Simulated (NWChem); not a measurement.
Single-point calculation, with input and output: C3H7F

- system: C3H7F, multiplicity 3
- method: B3LYP/6-31G*, UKS (NWChem 7.3.0)

The run did not end well. The geometry is that of the parent species in another charge or spin state. The geometry comes from this level: PBE0-D4/def2-TZVP.

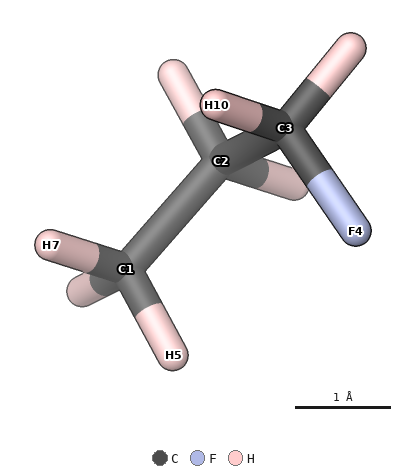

*The input geometry (stick view, seen at a tilt; atoms are numbered from 1 in the order of the input).*

The input
```
start calc
title "C3H7F energy"
memory stack 880 mb heap 220 mb global 1100 mb

geometry units angstroms noautosym nocenter noautoz
   C    -0.289630    1.245420   -0.153930
   C     0.471690   -0.044890   -0.403110
   C     0.008430   -1.183980    0.468130
   F    -1.317730   -1.489300    0.199580
   H    -1.357130    1.107780   -0.334920
   H     0.062640    2.044560   -0.809030
   H    -0.166470    1.581680    0.879430
   H     0.378320   -0.346810   -1.451230
   H     1.541500    0.099250   -0.213770
   H     0.073180   -0.923890    1.530510
   H     0.595200   -2.089830    0.288350
end

basis spherical bse
   * library 6-31G*
end

dft
   xc b3lyp
   mult 3
   grid xfine
   convergence energy 1e-08
   maxiter 100
   mulliken
   print low
end

task dft energy
```

Machine: 1 thread of Intel Xeon (Granite Rapids), 12 GiB of memory available, shared host.

Launch command:
```bash
nwchem calc.nw > calc.out
```

Log
```
Northwest Computational Chemistry Package (NWChem) 7.3.0
             --------------------------------------------------------

           Job information
           ---------------

    nwchem branch   = 7.3.0
    use scalapack   = T
    input           = calc.nw
    prefix          = calc.
    data base       = ./calc.db
    status          = startup
    nproc           =        1

           Memory information
           ------------------

    heap     =     28835834 doubles =      220.0 Mbytes
    stack    =    115343359 doubles =      880.0 Mbytes
    global   =    144179200 doubles =     1100.0 Mbytes (distinct from heap & stack)
    total    =    288358393 doubles =     2200.0 Mbytes
    verify   = yes
    hardfail = no

           Directory information
           ---------------------

  0 permanent = .
  0 scratch   = .

                                NWChem Input Module
                                -------------------

                                   C3H7F energy
                                   ------------

 Scaling coordinates for geometry "geometry" by  1.889725989
 (inverse scale =  0.529177249)

                             Geometry "geometry" -> ""
                             -------------------------

 Output coordinates in angstroms (scale by  1.889725989 to convert to a.u.)

  No.       Tag          Charge          X              Y              Z
 ---- ---------------- ---------- -------------- -------------- --------------
    1 C                    6.0000    -0.28963000     1.24542000    -0.15393000
    2 C                    6.0000     0.47169000    -0.04489000    -0.40311000
    3 C                    6.0000     0.00843000    -1.18398000     0.46813000
    4 F                    9.0000    -1.31773000    -1.48930000     0.19958000
    5 H                    1.0000    -1.35713000     1.10778000    -0.33492000
    6 H                    1.0000     0.06264000     2.04456000    -0.80903000
    7 H                    1.0000    -0.16647000     1.58168000     0.87943000
    8 H                    1.0000     0.37832000    -0.34681000    -1.45123000
    9 H                    1.0000     1.54150000     0.09925000    -0.21377000
   10 H                    1.0000     0.07318000    -0.92389000     1.53051000
   11 H                    1.0000     0.59520000    -2.08983000     0.28835000

      Atomic Mass
      -----------

      C                 12.000000
      F                 18.998400
      H                  1.007825

 Effective nuclear repulsion energy (a.u.)     130.7443787054

            Nuclear Dipole moment (a.u.)
            ----------------------------
        X                 Y               Z
 ---------------- ---------------- ----------------
   -18.1213194976   -22.3585953900     2.1771533114

            XYZ format geometry
            -------------------
    11
 geometry
 C                    -0.28963000     1.24542000    -0.15393000
 C                     0.47169000    -0.04489000    -0.40311000
 C                     0.00843000    -1.18398000     0.46813000
 F                    -1.31773000    -1.48930000     0.19958000
 H                    -1.35713000     1.10778000    -0.33492000
 H                     0.06264000     2.04456000    -0.80903000
 H                    -0.16647000     1.58168000     0.87943000
 H                     0.37832000    -0.34681000    -1.45123000
 H                     1.54150000     0.09925000    -0.21377000
 H                     0.07318000    -0.92389000     1.53051000
 H                     0.59520000    -2.08983000     0.28835000

 ==============================================================================
                                internuclear distances
 ------------------------------------------------------------------------------
       center one      |      center two      | atomic units |  angstroms
 ------------------------------------------------------------------------------
    2 C                |   1 C                |     2.87002  |     1.51875
    3 C                |   2 C                |     2.84791  |     1.50705
    4 F                |   3 C                |     2.62123  |     1.38710
    5 H                |   1 C                |     2.06254  |     1.09145
    6 H                |   1 C                |     2.06307  |     1.09173
    7 H                |   1 C                |     2.06670  |     1.09365
    8 H                |   2 C                |     2.06874  |     1.09473
    9 H                |   2 C                |     2.07106  |     1.09596
   10 H                |   3 C                |     2.07051  |     1.09567
   11 H                |   3 C                |     2.06766  |     1.09416
 ------------------------------------------------------------------------------
                         number of included internuclear distances:         10
 ==============================================================================

 ==============================================================================
                                 internuclear angles
 ------------------------------------------------------------------------------
        center 1       |       center 2       |       center 3       |  degrees
 ------------------------------------------------------------------------------
    2 C                |   1 C                |   5 H                |   110.85
    2 C                |   1 C                |   6 H                |   111.20
    2 C                |   1 C                |   7 H                |   111.09
    5 H                |   1 C                |   6 H                |   107.96
    5 H                |   1 C                |   7 H                |   107.79
    6 H                |   1 C                |   7 H                |   107.79
    1 C                |   2 C                |   3 C                |   113.15
    1 C                |   2 C                |   8 H                |   110.40
    1 C                |   2 C                |   9 H                |   110.44
    3 C                |   2 C                |   8 H                |   108.59
    3 C                |   2 C                |   9 H                |   107.43
    8 H                |   2 C                |   9 H                |   106.55
    2 C                |   3 C                |   4 F                |   110.39
    2 C                |   3 C                |  10 H                |   111.28
    2 C                |   3 C                |  11 H                |   111.46
    4 F                |   3 C                |  10 H                |   107.25
    4 F                |   3 C                |  11 H                |   107.38
   10 H                |   3 C                |  11 H                |   108.91
 ------------------------------------------------------------------------------
                            number of included internuclear angles:         18
 ==============================================================================

 Summary of "ao basis" -> "" (spherical)
 ------------------------------------------------------------------------------
       Tag                 Description            Shells   Functions and Types
 ---------------- ------------------------------  ------  ---------------------
 *                           6-31G*                   on all atoms

                                 NWChem DFT Module
                                 -----------------

                                   C3H7F energy

                      Basis "ao basis" -> "ao basis" (spherical)
                      -----
  [basis functions not shown]

 Summary of "ao basis" -> "ao basis" (spherical)
 ------------------------------------------------------------------------------
       Tag                 Description            Shells   Functions and Types
 ---------------- ------------------------------  ------  ---------------------
 C                           6-31G*                  6       14   3s2p1d
 F                           6-31G*                  6       14   3s2p1d
 H                           6-31G*                  2        2   2s

  Caching 1-el integrals
   Time after variat. SCF:      0.2

     ---------------------------------------------
      Total Density - Mulliken Population Analysis
     ---------------------------------------------

    Atom       Charge   Shell Charges
 -----------   ------   -------------------------------------------------------
    1 C    6     6.54   2.00  0.75  2.01  0.55  1.20  0.03
    2 C    6     6.28   2.00  0.72  1.90  0.56  1.06  0.04
    3 C    6     5.74   2.00  0.69  1.62  0.52  0.84  0.06
    4 F    9     9.44   2.00  0.95  3.38  0.99  2.10  0.01
    5 H    1     0.89   0.47  0.42
    6 H    1     1.00   0.47  0.53
    7 H    1     0.84   0.44  0.40
    8 H    1     0.71   0.39  0.32
    9 H    1     0.96   0.48  0.49
   10 H    1     0.71   0.39  0.32
   11 H    1     0.88   0.46  0.42

     --------------------------------------------
      Spin Density - Mulliken Population Analysis
     --------------------------------------------

    Atom       Charge   Shell Charges
 -----------   ------   -------------------------------------------------------
    1 C    6     0.02   0.00  0.04  0.06 -0.12  0.04  0.00
    2 C    6     0.18   0.00  0.01  0.16 -0.06  0.07  0.01
    3 C    6     0.38   0.00  0.00  0.23 -0.04  0.18  0.01
    4 F    9     0.08   0.00  0.01  0.07 -0.02  0.02  0.00
    5 H    1     0.12   0.00  0.12
    6 H    1     0.25   0.01  0.23
    7 H    1     0.17   0.02  0.15
    8 H    1     0.22   0.08  0.14
    9 H    1     0.19   0.01  0.18
   10 H    1     0.25   0.10  0.15
   11 H    1     0.15   0.03  0.11
   Time prior to 1st pass:      0.2

           Memory utilization after 1st SCF pass:
           Heap Space remaining (MW):        0.00                  70
          Stack Space remaining (MW):      115.34           115342380

   convergence    iter        energy       DeltaE   RMS-Dens  Diis-err    time
 ---------------- ----- ----------------- --------- --------- ---------  ------
 d= 0,ls=0.0,diis     1   -217.8955443840 -3.49D+02  7.85D-02  1.83D-01     5.2
                                                     1.01D-02  1.65D-01
 d= 0,ls=0.0,diis     2   -217.7202755335  1.75D-01  2.77D-02  7.07D-01    10.4
                                                     7.11D-03  6.53D-01
 d= 0,ls=0.0,diis     3   -217.9806095605 -2.60D-01  3.10D-02  3.87D-02    14.9
                                                     4.78D-03  4.29D-02
 d= 0,ls=0.0,diis     4   -217.9722828029  8.33D-03  2.67D-02  5.88D-02    20.5
                                                     2.29D-03  4.81D-02
 d= 0,ls=0.0,diis     5   -218.0032565836 -3.10D-02  4.36D-03  1.00D-03    25.7
                                                     6.80D-04  1.01D-03
  Resetting Diis
 d= 0,ls=0.0,diis     6   -218.0042341209 -9.78D-04  5.50D-03  6.13D-04    30.3
                                                     4.58D-04  4.17D-04
 d= 0,ls=0.0,diis     7   -218.0049644669 -7.30D-04  5.21D-03  2.22D-04    35.0
                                                     3.59D-04  1.44D-04
 d= 0,ls=0.0,diis     8   -218.0051348311 -1.70D-04  7.54D-04  6.14D-04    40.1
                                                     3.25D-04  7.74D-04
 d= 0,ls=0.0,diis     9   -218.0054752640 -3.40D-04  4.53D-03  8.14D-05    45.6
                                                     2.88D-04  3.65D-05
 d= 0,ls=0.0,diis    10   -218.0057098779 -2.35D-04  4.00D-03  4.37D-05    50.4
                                                     3.46D-04  4.36D-05
 d= 0,ls=0.0,diis    11   -218.0058863806 -1.77D-04  3.09D-03  1.00D-05    55.7
                                                     2.20D-04  7.09D-06
 d= 0,ls=0.0,diis    12   -218.0059631291 -7.67D-05  2.03D-03  8.19D-06    60.4
                                                     1.85D-04  9.01D-06
 d= 0,ls=0.0,diis    13   -218.0060110674 -4.79D-05  2.06D-03  4.31D-06    65.5
                                                     2.11D-04  4.36D-06
 d= 0,ls=0.0,diis    14   -218.0060491620 -3.81D-05  1.37D-03  2.16D-06    70.3
                                                     1.99D-04  1.93D-06
 d= 0,ls=0.0,diis    15   -218.0060734450 -2.43D-05  2.09D-04  1.79D-06    75.2
                                                     6.94D-05  1.65D-06
 d= 0,ls=0.0,diis    16   -218.0060806112 -7.17D-06  1.06D-03  1.45D-06    80.2
                                                     3.25D-04  1.50D-06
 d= 0,ls=0.0,diis    17   -218.0061137624 -3.32D-05  3.36D-04  1.74D-06    84.7
                                                     1.54D-04  1.47D-06
 d= 0,ls=0.0,diis    18   -218.0061286628 -1.49D-05  3.41D-04  1.67D-06    89.4
                                                     1.61D-04  1.46D-06
 d= 0,ls=0.0,diis    19   -218.0061441512 -1.55D-05  1.77D-03  1.66D-06    94.9
                                                     7.71D-04  1.43D-06
 d= 0,ls=0.0,diis    20   -218.0062187771 -7.46D-05  1.15D-03  2.11D-06   100.3
                                                     6.06D-04  1.81D-06
 d= 0,ls=0.0,diis    21   -218.0061604883  5.83D-05  1.99D-03  1.89D-06   106.4
                                                     1.05D-03  1.69D-06
 d= 0,ls=0.0,diis    22   -218.0062632141 -1.03D-04  6.52D-04  1.35D-06   112.7
                                                     3.30D-04  1.33D-06
 d= 0,ls=0.0,diis    23   -218.0062306647  3.25D-05  8.63D-04  1.33D-06   118.8
                                                     4.31D-04  1.30D-06
 d= 0,ls=0.0,diis    24   -218.0061885344  4.21D-05  7.02D-03  1.72D-06   124.3
                                                     3.09D-03  1.50D-06
 d= 0,ls=0.0,diis    25   -218.0058100426  3.78D-04  2.50D-03  8.67D-05   130.6
                                                     1.06D-03  4.89D-05
 d= 0,ls=0.0,diis    26   -218.0059640128 -1.54D-04  4.15D-03  3.00D-05   135.8
                                                     1.59D-03  1.75D-05
 d= 0,ls=0.0,diis    27   -218.0056638397  3.00D-04  6.81D-04  2.09D-04   140.9
                                                     2.45D-04  1.18D-04
 d= 0,ls=0.0,diis    28   -218.0057177338 -5.39D-05  4.56D-03  1.72D-04   146.6
                                                     1.80D-03  9.77D-05
 d= 0,ls=0.0,diis    29   -218.0060137868 -2.96D-04  1.99D-03  2.56D-05   151.9
                                                     9.04D-04  1.55D-05
 d= 0,ls=0.0,diis    30   -218.0061119898 -9.82D-05  3.32D-03  1.27D-05   158.0
                                                     1.58D-03  8.10D-06
 d= 0,ls=0.0,diis    31   -218.0062681013 -1.56D-04  3.13D-03  9.86D-06   162.9
                                                     1.49D-03  6.39D-06
 d= 0,ls=0.0,diis    32   -218.0061222786  1.46D-04  6.16D-04  9.70D-06   168.4
                                                     2.66D-04  6.15D-06
 d= 0,ls=0.0,diis    33   -218.0060889869  3.33D-05  1.14D-03  1.96D-05   174.4
                                                     5.24D-04  1.25D-05
 d= 0,ls=0.0,diis    34   -218.0061439953 -5.50D-05  3.38D-04  1.38D-05   180.4
                                                     1.60D-04  8.95D-06
 d= 0,ls=0.0,diis    35   -218.0061274525  1.65D-05  8.32D-05  1.52D-05   187.2
                                                     3.26D-05  9.82D-06
 d= 0,ls=0.0,diis    36   -218.0061235301  3.92D-06  1.90D-04  1.62D-05   192.4
                                                     9.00D-05  1.05D-05
 d= 0,ls=0.0,diis    37   -218.0061313388 -7.81D-06  2.30D-04  1.73D-05   198.6
                                                     6.49D-05  1.11D-05
 d= 0,ls=0.0,diis    38   -218.0061186018  1.27D-05  3.99D-04  2.56D-05   205.4
                                                     1.78D-04  1.63D-05
 d= 0,ls=0.0,diis    39   -218.0061318394 -1.32D-05  3.17D-03  3.02D-05   210.8
                                                     1.44D-03  1.92D-05
 d= 0,ls=0.0,diis    40   -218.0062901300 -1.58D-04  1.11D-03  1.04D-05   217.2
                                                     5.31D-04  7.10D-06
 d= 0,ls=0.0,diis    41   -218.0062401226  5.00D-05  2.13D-03  6.26D-06   223.9
                                                     1.02D-03  4.42D-06
 d= 0,ls=0.0,diis    42   -218.0063433865 -1.03D-04  4.84D-03  7.03D-06   229.7
                                                     2.24D-03  5.03D-06
 d= 0,ls=0.0,diis    43   -218.0061124724  2.31D-04  1.15D-02  1.64D-05   234.6
                                                     3.68D-03  1.03D-05
 d= 0,ls=0.0,diis    44   -218.0050052936  1.11D-03  2.84D-03  1.02D-03   239.4
                                                     7.34D-04  5.72D-04
 d= 0,ls=0.0,diis    45   -218.0044507479  5.55D-04  1.17D-03  1.73D-03   244.5
                                                     2.38D-04  9.56D-04
 d= 0,ls=0.0,diis    46   -218.0041433795  3.07D-04  1.39D-03  2.16D-03   249.7
                                                     2.58D-04  1.18D-03
 d= 0,ls=0.0,diis    47   -218.0044987752 -3.55D-04  5.22D-03  1.66D-03   255.0
                                                     1.18D-03  9.19D-04
 d= 0,ls=0.0,diis    48   -218.0054101203 -9.11D-04  2.01D-03  5.18D-04   260.7
                                                     5.95D-04  2.94D-04
 d= 0,ls=0.0,diis    49   -218.0051326272  2.77D-04  5.07D-04  8.27D-04   266.9
                                                     3.17D-05  4.65D-04
 d= 0,ls=0.0,diis    50   -218.0050464466  8.62D-05  3.15D-03  9.46D-04   273.8
                                                     8.68D-04  5.30D-04
```

What the run reported

```tsv
quantity	value
outcome	stopped at the time limit
wall time	4.6 min
peak memory	0.15 GiB
```

Diagnosis

The run was cut off by its time limit, so the output is incomplete.
